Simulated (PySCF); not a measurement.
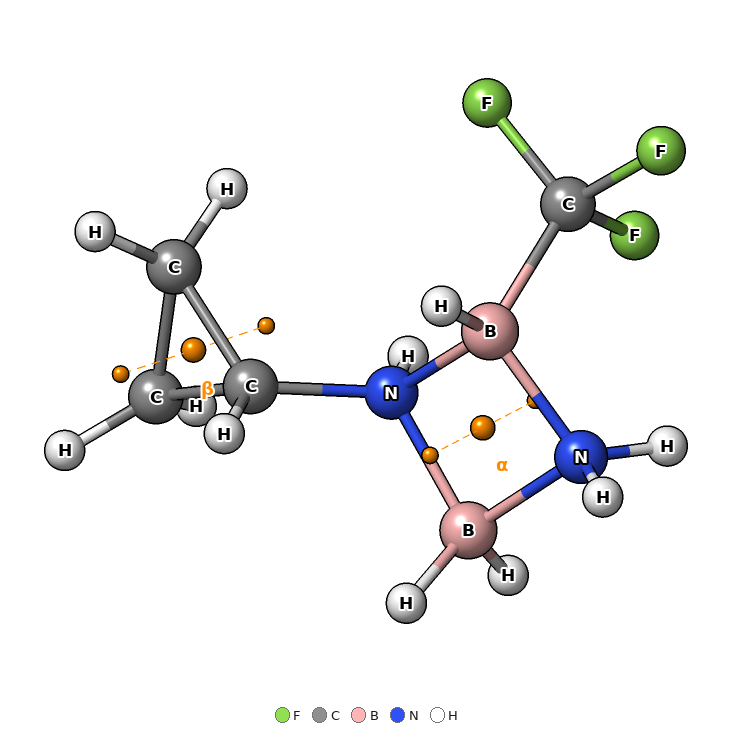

The small points mark where nucleus-independent chemical shifts (NICS) were computed: at the centre of each lettered ring and 1 Å above and below it. Computed geometry: GFN2-xTB optimisation. No frequency run is at hand to confirm it as a minimum. Properties computed with GIAO PBE0/pcSseg-1 NMR shielding, non-relativistic, gas phase (PySCF 2.14.0).

Give NICS(0), NICS(1) and the out-of-plane component NICS(1)zz for each ring (means of the two sides).

```
ring  members  NICS(0)  NICS(1)  NICS(1)zz
   α     B2N2     −6.1     −1.2        1.6
   β       C3    −41.7     −8.6      −21.3
```

Values in ppm.

The geometry is semi-empirical. Around B such bond lengths and angles can be off by a tenth of an ångström or more and by several degrees, and values that hang on the shape move with them.

Cost: the PBE0/pcSseg-1 NMR shielding run behind this (22 atoms in its input) needed 1.7 min (wall time) on one thread (processor not recorded).
